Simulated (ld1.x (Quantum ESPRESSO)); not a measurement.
# Pseudopotential generation for Nd: PAW, PBE

Task: generate the file, and judge it by its errors in other configurations, its logarithmic derivatives, its ghosts and its cutoff.

Program: ld1.x (Quantum ESPRESSO) 7.5. Reference atom: PBE, scalar-relativistic, spherical and spin-unpolarised. All values are calculated.

### Step 1. Settings

Typed settings, in words:

```
element                 : neodymium (Nd, Z = 60)
type                    : PAW
frozen core             : [Kr] 4d10
valence charge          : 14
reference configuration : 4f4 5s2 5p6 5d0 6s2 6p0
partial waves           : 5s (bound): rcut 2.10, rcutus 2.75 bohr; 6s (bound): rcut 2.10, rcutus 2.75 bohr; 5p (bound): rcut 2.70, rcutus 3.25 bohr; 6p (bound, empty): rcut 2.70, rcutus 3.25 bohr; 5d (bound, empty): rcut 2.80, rcutus 3.25 bohr; 5d channel at 3.1 Ry: rcut 2.80, rcutus 3.25 bohr; 4f (bound): rcut 0.75, rcutus 0.90 bohr; 4f channel at 0.6 Ry: rcut 0.75, rcutus 0.90 bohr
local potential         : all-electron potential smoothed inside 1.10 bohr (lloc = -1)
core correction         : Bessel-smoothed model core, default radius (core density twice the valence density)
augmentation charge     : BESSEL, radius 0.70 bohr
```

An earlier all-electron run gives the scale for the radii.

All-electron outer shells of the reference configuration (PBE, scalar-relativistic, ld1.x):

```tsv
shell	level (eV)	outermost node (bohr)	outermost maximum (bohr)
4p	-225.97	0.32	0.59
4d	-116.67	0.29	0.62
5s	-40.46	0.72	1.32
5p	-22.09	0.77	1.50
6s	-3.50	1.77	3.78
5d	-1.92	0.88	2.24
4f	-1.75	–	0.67
6p	-1.23	2.14	5.04
```

### Step 2. The generation run

Contents of Nd.in:

```
 &input
   title='Nd', zed=60., rel=1, dft='PBE', iswitch=3,
   config='[Xe] 4f4 5d0 6s2 6p0',
   nld=4, rlderiv=3.55, eminld=-5.0, emaxld=5.0, deld=0.02
 /
 &inputp
   pseudotype=3, lpaw=.true., tm=.true., lloc=-1, rcloc=1.10,
   nlcc=.true., new_core_ps=.true.,
   which_augfun='BESSEL', rmatch_augfun=0.70,
   file_pseudopw='Nd.UPF', file_wfcaegen='ae.wfc', file_wfcncgen='nc.wfc', file_beta='beta', file_chi='chi', file_wfcusgen='us.wfc'
 /
8
5S  1  0   2.00   0.00  2.10  2.75  0.0
6S  2  0   2.00   0.00  2.10  2.75  0.0
5P  2  1   6.00   0.00  2.70  3.25  0.0
6P  3  1   0.00   0.00  2.70  3.25  0.0
5D  3  2   0.00   0.00  2.80  3.25  0.0
5D  3  2   0.00   3.10  2.80  3.25  0.0
4F  4  3   4.00   0.00  0.75  0.90  0.0
4F  4  3   0.00   0.60  0.75  0.90  0.0
 &test
   configts(1)='4f4 5s2 5p6 5d0 6s2 6p0'
 /
```

On the command line:

```console
$ ld1.x < Nd.in > Nd.out
```

The output, Nd.out (without the banner and most projector matrices):

```text
     Program LD1 v.7.5
     --------------------------- All-electron run ----------------------------

     Nd
     scalar relativistic calculation

     atomic number is 60.00
     dft =PBE   lsd =0 sic =0 latt =0  beta=0.20 tr2=1.0E-14
     Exchange-correlation= PBE
                           (   1   4   3   4   0   0   0)
     mesh =1257 r(mesh) = 100.04854 a.u. xmin = -7.00 dx = 0.01250
     1 Ry =  13.60569312 eV, c = 137.03599908

     n l     nl                  e(Ry)          e(Ha)          e(eV)
     1 0     1S 1( 2.00)     -3190.1189     -1595.0594    -43403.7785
     2 0     2S 1( 2.00)      -515.9784      -257.9892     -7020.2431
     2 1     2P 1( 6.00)      -461.2298      -230.6149     -6275.3515
     3 0     3S 1( 2.00)      -111.9436       -55.9718     -1523.0700
     3 1     3P 1( 6.00)       -94.6801       -47.3401     -1288.1884
     4 0     4S 1( 2.00)       -22.2614       -11.1307      -302.8824
     4 1     4P 1( 6.00)       -16.6084        -8.3042      -225.9694
     3 2     3D 1(10.00)       -70.7413       -35.3706      -962.4844
     5 0     5S 1( 2.00)        -2.9740        -1.4870       -40.4628
     5 1     5P 1( 6.00)        -1.6235        -0.8117       -22.0885
     4 2     4D 1(10.00)        -8.5754        -4.2877      -116.6739
     4 3     4F 1( 4.00)        -0.1287        -0.0644        -1.7511
     5 2     5D 1( 0.00)        -0.1409        -0.0705        -1.9173
     6 0     6S 1( 2.00)        -0.2574        -0.1287        -3.5017
     6 1     6P 1( 0.00)        -0.0905        -0.0453        -1.2318

     final scf error:  2.0E-15 reached in  33 iterations

     Etot =  -19247.976099 Ry,   -9623.988049 Ha, -261882.056035 eV

     Ekin =   20487.125564 Ry,   10243.562782 Ha,  278741.543393 eV
     Encl =  -46749.361189 Ry,  -23374.680594 Ha, -636057.462031 eV
     Eh   =    7458.516287 Ry,    3729.258143 Ha,  101478.283748 eV
     Exc  =    -444.256760 Ry,    -222.128380 Ha,   -6044.421145 eV

     normalization and overlap integrals

     s(1S/1S) =  1.000000  <r> =   0.0236  <r2> =    0.0008  r(max) =   0.0151
     s(2S/2S) =  1.000000  <r> =   0.1010  <r2> =    0.0120  r(max) =   0.0857
     s(2P/2P) =  1.000000  <r> =   0.0888  <r2> =    0.0096  r(max) =   0.0693
     s(3S/3S) =  1.000000  <r> =   0.2663  <r2> =    0.0810  r(max) =   0.2449
     s(3P/3P) =  1.000000  <r> =   0.2645  <r2> =    0.0811  r(max) =   0.2389
     s(4S/4S) =  1.000000  <r> =   0.6073  <r2> =    0.4161  r(max) =   0.5659
     s(4P/4P) =  1.000000  <r> =   0.6431  <r2> =    0.4703  r(max) =   0.5875
     s(3D/3D) =  1.000000  <r> =   0.2417  <r2> =    0.0688  r(max) =   0.1956
     s(5S/5S) =  1.000000  <r> =   1.4729  <r2> =    2.4409  r(max) =   1.3240
     s(5P/5P) =  1.000000  <r> =   1.7289  <r2> =    3.3995  r(max) =   1.5003
     s(4D/4D) =  1.000000  <r> =   0.7070  <r2> =    0.5802  r(max) =   0.6176
     s(4F/4F) =  1.000001  <r> =   1.1296  <r2> =    1.8440  r(max) =   0.6657
     s(5D/5D) =  1.000000  <r> =   3.3226  <r2> =   13.7749  r(max) =   2.2382
     s(6S/6S) =  1.000000  <r> =   4.4360  <r2> =   22.3352  r(max) =   3.7835
     s(6P/6P) =  1.000000  <r> =   6.1391  <r2> =   43.2793  r(max) =   5.0438

     ------------------------ End of All-electron run ------------------------

     --------------------- Generating PAW atomic setup --------------------

      Generating local potential from pseudized AE potential:
      Matching radius rcloc =   1.1000

      Local pseudo, rcloc= 1.111 Estimated cut-off energy=    19.99 Ry

      Computing core charge for nlcc:

       r > 0.99 : true rho core
      Core charge pseudized with two Bessel functions
      Integrated core pseudo-charge :  23.52
      Wfc-us  5S rcutus= 2.734  Estimated cut-off energy=     7.66 Ry
      Wfc-us  6S rcutus= 2.734  Estimated cut-off energy=    15.60 Ry
      Wfc-us  5P rcutus= 3.257  Estimated cut-off energy=     8.29 Ry
      Wfc-us  6P rcutus= 3.257  Estimated cut-off energy=    15.55 Ry
      Wfc-us  5D rcutus= 3.257  Estimated cut-off energy=    10.74 Ry
      Wfc-us  5D rcutus= 3.257  Estimated cut-off energy=    11.71 Ry
      Wfc-us  4F rcutus= 0.910  Estimated cut-off energy=   186.76 Ry
      Wfc-us  4F rcutus= 0.910  Estimated cut-off energy=   189.31 Ry

     Required augmentation: BESSEL   radius:    0.700000
     Suggested rho cutoff for augmentation: 307.82 Ry

     Estimated PAW energy = -536.963320 Ryd

     The PAW screened D coefficients
     9.14465     8.58855     0.00000     0.00000     0.00000     0.00000
     0.00000     0.00000
     8.58855     7.00355     0.00000     0.00000     0.00000     0.00000
     0.00000     0.00000
     0.00000     0.00000    -0.07747     1.57006     0.00000     0.00000
     0.00000     0.00000
     0.00000     0.00000     1.57006     1.91055     0.00000     0.00000
     0.00000     0.00000
     0.00000     0.00000     0.00000     0.00000     0.09339     0.08731
     0.00000     0.00000
     0.00000     0.00000     0.00000     0.00000     0.08731     0.44124
     0.00000     0.00000
     0.00000     0.00000     0.00000     0.00000     0.00000     0.00000
    -3.78146    -2.71911
     0.00000     0.00000     0.00000     0.00000     0.00000     0.00000
    -2.71911    -1.95303

     The PAW descreened D coefficients (US)
     2.46285   -10.79554     0.00000     0.00000     0.00000     0.00000
     0.00000     0.00000
   -10.79554    -9.67485     0.00000     0.00000     0.00000     0.00000
     0.00000     0.00000
     0.00000     0.00000    22.99351    -8.99756     0.00000     0.00000
     0.00000     0.00000
     0.00000     0.00000    -8.99756   -13.52992     0.00000     0.00000
     0.00000     0.00000
     0.00000     0.00000     0.00000     0.00000     4.82738     7.89891
     0.00000     0.00000
     0.00000     0.00000     0.00000     0.00000     7.89891     5.29840
     0.00000     0.00000
     0.00000     0.00000     0.00000     0.00000     0.00000     0.00000
     4.30922     3.20638
     0.00000     0.00000     0.00000     0.00000     0.00000     0.00000
     3.20638     2.41924

     ------------------- End of pseudopotential generation -------------------

     [... the all-electron block is printed once more ...]


     Computing logarithmic derivative in   3.53221
     Computing logarithmic derivative in   3.53221
     Computing the partial wave expansion
     R is outside the sphere for l=    0 j= 0.00
     R is outside the sphere for l=    0 j= 0.00
     R is outside the sphere for l=    1 j= 0.00
     R is outside the sphere for l=    1 j= 0.00
     R is outside the sphere for l=    2 j= 0.00
     R is outside the sphere for l=    2 j= 0.00
     R is outside the sphere for l=    3 j= 0.00
     R is outside the sphere for l=    3 j= 0.00

     ---------------------- Testing the pseudopotential ----------------------

     Nd
     scalar relativistic calculation

     atomic number is 60.00   valence charge is 14.00
     dft = SLA  PW   PBX  PBC   lsd =0 sic =0 latt =0  beta=0.20 tr2=1.0E-14
     mesh =1257 r(mesh) = 100.04854 xmin = -7.00 dx = 0.01250

     n l     nl             e AE (Ry)        e PS (Ry)    De AE-PS (Ry)
     4 3     4F   1( 4.00)       -0.12871       -0.12879        0.00008
     1 0     5S   1( 2.00)       -2.97396       -2.97408        0.00012
     2 1     5P   1( 6.00)       -1.62347       -1.62358        0.00011
     3 2     5D   1( 0.00)       -0.14092       -0.14098        0.00006
     2 0     6S   1( 2.00)       -0.25737       -0.25741        0.00004
     3 1     6P   1( 0.00)       -0.09054       -0.09057        0.00003

     eps = 5.4E-16  iter = 26

     Etot =  -19247.976099 Ry,   -9623.988049 Ha, -261882.056035 eV
     Etotps =  -536.963114 Ry,    -268.481557 Ha,   -7305.755347 eV

     Ekin =     221.081305 Ry,     110.540652 Ha,    3007.964389 eV
     Encl =    -415.050909 Ry,    -207.525455 Ha,   -5647.055300 eV
     Ehrt =     101.263070 Ry,      50.631535 Ha,    1377.754253 eV
     Ecxc =    -444.256580 Ry,    -222.128290 Ha,   -6044.418689 eV
     (Ecc =     -73.658270 Ry,     -36.829135 Ha,   -1002.171812 eV)

     ---------------------- End of pseudopotential test ----------------------
```

It took 3.1 s on 1 thread of Neoverse-N1, shared host. This counts the later configuration tests of the new file too.

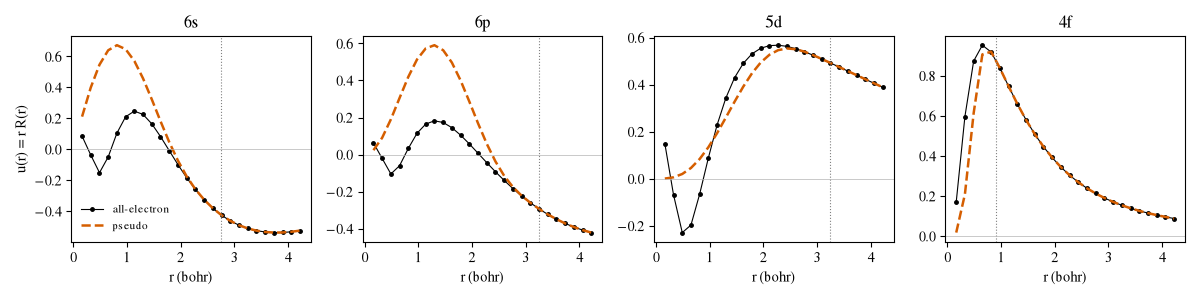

All-electron and pseudo partial waves (6s, 6p, 5d, 4f), with the matching radii dotted. The curves join 26 sampled radii, too few to resolve the innermost nodes.

### Step 3. Configuration tests

Contents of Nd.test.in:

```
 &input
   title='Nd', zed=60., rel=1, dft='PBE', iswitch=2,
   config='[Xe] 4f4 5d0 6s2 6p0'
 /
 &test
   file_pseudo='Nd.UPF', nconf=8,
   configts(1)='4f4 5s2 5p6 5d0 6s2 6p0',
   configts(2)='4f4 5s2 5p6 5d0 6s1 6p0',
   configts(3)='4f4 5s2 5p6 5d0 6s0 6p0',
   configts(4)='4f3 5s2 5p6 5d0 6s0 6p0',
   configts(5)='4f4 5s2 5p6 5d0 6s0 6p1',
   configts(6)='4f4 5s2 5p6 5d0 6s1 6p1',
   configts(7)='4f4 5s2 5p6 5d1 6s0 6p0',
   configts(8)='4f2 5s2 5p6 5d0 6s0 6p0'
 /
```

On the command line:

```console
$ ld1.x < Nd.test.in > Nd.test.out
```

Nd.test.out, the pseudopotential blocks:

```text
     ---------------------- Testing the pseudopotential ----------------------

     Nd
     scalar relativistic calculation

     atomic number is 60.00   valence charge is 14.00
     dft =SLA  PW   PBX  PBC   lsd =0 sic =0 latt =0  beta=0.20 tr2=1.0E-14
     mesh =1257 r(mesh) = 100.04854 xmin = -7.00 dx = 0.01250

     n l     nl             e AE (Ry)        e PS (Ry)    De AE-PS (Ry)
     4 3     4F   1( 4.00)       -0.12871       -0.12879        0.00008
     1 0     5S   1( 2.00)       -2.97396       -2.97408        0.00012
     2 1     5P   1( 6.00)       -1.62347       -1.62358        0.00011
     3 2     5D   1( 0.00)       -0.14092       -0.14098        0.00006
     2 0     6S   1( 2.00)       -0.25737       -0.25741        0.00004
     3 1     6P   1( 0.00)       -0.09054       -0.09057        0.00003

     eps = 3.6E-16  iter = 31

     Etot =  -19247.976098 Ry,   -9623.988049 Ha, -261882.056035 eV
     Etotps =  -536.963114 Ry,    -268.481557 Ha,   -7305.755349 eV

     Ekin =     221.081303 Ry,     110.540652 Ha,    3007.964366 eV
     Encl =    -415.050907 Ry,    -207.525454 Ha,   -5647.055277 eV
     Ehrt =     101.263070 Ry,      50.631535 Ha,    1377.754249 eV
     Ecxc =    -444.256579 Ry,    -222.128290 Ha,   -6044.418687 eV
     (Ecc =     -73.658270 Ry,     -36.829135 Ha,   -1002.171812 eV)

     ---------------------- End of pseudopotential test ----------------------

     ---------------------- Testing the pseudopotential ----------------------

     Nd
     scalar relativistic calculation

     atomic number is 60.00   valence charge is 14.00
     dft =SLA  PW   PBX  PBC   lsd =0 sic =0 latt =0  beta=0.20 tr2=1.0E-14
     mesh =1257 r(mesh) = 100.04854 xmin = -7.00 dx = 0.01250

     n l     nl             e AE (Ry)        e PS (Ry)    De AE-PS (Ry)
     4 3     4F   1( 4.00)       -0.56207       -0.55784       -0.00424
     1 0     5S   1( 2.00)       -3.41257       -3.41452        0.00195
     2 1     5P   1( 6.00)       -2.06109       -2.06449        0.00340
     3 2     5D   1( 0.00)       -0.53759       -0.53894        0.00135
     2 0     6S   1( 1.00)       -0.60255       -0.60478        0.00223
     3 1     6P   1( 0.00)       -0.38499       -0.37827       -0.00672  !

     eps = 5.5E-15  iter = 31

     Etot =  -19247.549946 Ry,   -9623.774973 Ha, -261876.257938 eV
     Etotps =  -536.535777 Ry,    -268.267888 Ha,   -7299.941130 eV
     dEtot_ae =       0.426152 Ry
     dEtot_ps =       0.427337 Ry,   Delta E=      -0.001185 Ry

     Ekin =     221.617637 Ry,     110.808818 Ha,    3015.261557 eV
     Encl =    -409.534077 Ry,    -204.767039 Ha,   -5571.994980 eV
     Ehrt =      95.419797 Ry,      47.709898 Ha,    1298.252471 eV
     Ecxc =    -444.039133 Ry,    -222.019566 Ha,   -6041.460178 eV
     (Ecc =     -73.658270 Ry,     -36.829135 Ha,   -1002.171812 eV)

     ---------------------- End of pseudopotential test ----------------------

     ---------------------- Testing the pseudopotential ----------------------

     Nd
     scalar relativistic calculation

     atomic number is 60.00   valence charge is 14.00
     dft =SLA  PW   PBX  PBC   lsd =0 sic =0 latt =0  beta=0.20 tr2=1.0E-14
     mesh =1257 r(mesh) = 100.04854 xmin = -7.00 dx = 0.01250

     n l     nl             e AE (Ry)        e PS (Ry)    De AE-PS (Ry)
     4 3     4F   1( 4.00)       -1.07123       -1.05814       -0.01309  !
     1 0     5S   1( 2.00)       -3.92700       -3.92809        0.00109
     2 1     5P   1( 6.00)       -2.57111       -2.57959        0.00848  !
     3 2     5D   1( 0.00)       -0.99726       -1.00211        0.00485
     2 0     6S   1( 0.00)       -0.98448       -0.98529        0.00081
     3 1     6P   1( 0.00)       -0.70745       -0.64964       -0.05781  !

     eps = 8.3E-15  iter = 34

     Etot =  -19246.757139 Ry,   -9623.378569 Ha, -261865.471244 eV
     Etotps =  -535.739759 Ry,    -267.869880 Ha,   -7289.110755 eV
     dEtot_ae =       1.218960 Ry
     dEtot_ps =       1.223355 Ry,   Delta E=      -0.004395 Ry

     Ekin =     222.417471 Ry,     111.208735 Ha,    3026.143853 eV
     Encl =    -403.355289 Ry,    -201.677644 Ha,   -5487.928280 eV
     Ehrt =      89.034608 Ry,      44.517304 Ha,    1211.377556 eV
     Ecxc =    -443.836549 Ry,    -221.918275 Ha,   -6038.703884 eV
     (Ecc =     -73.658270 Ry,     -36.829135 Ha,   -1002.171812 eV)

     ---------------------- End of pseudopotential test ----------------------
```

5 tests gave no usable energy difference (4f3 5s2 5p6 5d0 6s0 6p0; 4f4 5s2 5p6 5d0 6s0 6p1; 4f4 5s2 5p6 5d0 6s1 6p1; 4f4 5s2 5p6 5d1 6s0 6p0; others); the test run stopped with "negative rho".

Energies count from the reference configuration 4f4 5s2 5p6 5d0 6s2 6p0; the error is all-electron less pseudo.

| valence configuration | charge | ΔE all-electron (eV) | error AE − PS (meV) |
| --- | --- | --- | --- |
| 4f4 5s2 5p6 5d0 6s1 6p0 | +1 | 5.798 | -16 |
| 4f4 5s2 5p6 5d0 6s0 6p0 | +2 | 16.585 | -60 |

### Step 4. Does it scatter like the atom?

Taken from the files of the generation run. The phase is arctan(r·u′/u) with u = r·R, unwrapped, with energies in Ry. A pole is an energy at which the radial function vanishes at the test radius. The pseudo phase is shifted by a multiple of π to meet the all-electron one at the reference energy. Levels narrower than the energy grid can be missing from the poles. Left out: s, p, where the overlap operator is not positive , so their phases aren't trusted. The last column is the largest difference on the grid between −1 and +1 Ry.

| channel | radius (bohr) | reference (Ry) | poles AE | poles PS | window around the reference with phases within 0.05 rad (Ry) | largest difference near zero (rad) |
| --- | --- | --- | --- | --- | --- | --- |
| d | 3.53 | -0.14 | 0.31, 3.99 | 0.31, 3.90 | below 1.5 | 0.012 |
| f | 3.53 | -0.13 | -0.10, 2.42 | -0.10, 2.42 | the whole range | 0.000 |

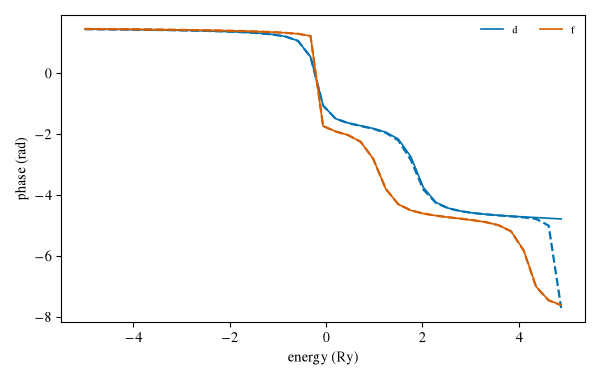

All-electron (solid) and pseudo (dashed) phases against energy.

### Step 5. Plane-wave convergence, by spherical Bessel functions

This step uses the generator's waves and projectors in a separate script. Basis: spherical Bessel functions vanishing at 20 bohr, q² up to the cutoff; potential fixed at the reference.

No cutoffs are read. The overlap operator is not positive in s, p (lowest eigenvalue -1.184), so the test is not defined there. The ghost test is not conclusive.

### Step 6. Results

| quantity | value |
| --- | --- |
| cutoffs | not determined |
| bound ghosts | not determined |
| largest test error (AE − PS) | -60 meV, for 4f4 5s2 5p6 5d0 6s0 6p0 (5 tests unsolved) |
| largest phase difference near zero energy, channels read | 0.012 rad |
| lowest eigenvalue of the overlap (Bessel basis) | -1.184 (p) |

**Reading.** The overlap operator is not positive definite in s, p, so a plane-wave run would break down once the basis is large enough. The worst unpolarised test, 4f4 5s2 5p6 5d0 6s0 6p0, is off by 60 meV on 16.6 eV; by total energies transferability rates as fair where solved. The test run broke off, so later configurations gave nothing; the verdict rests on few tests. No cutoffs are read. Ghosts could not be judged. Near zero energy the phases of the channels with partial waves that could be evaluated agree within 0.012 rad. These are tests on the free atom; a crystal test is still owed.
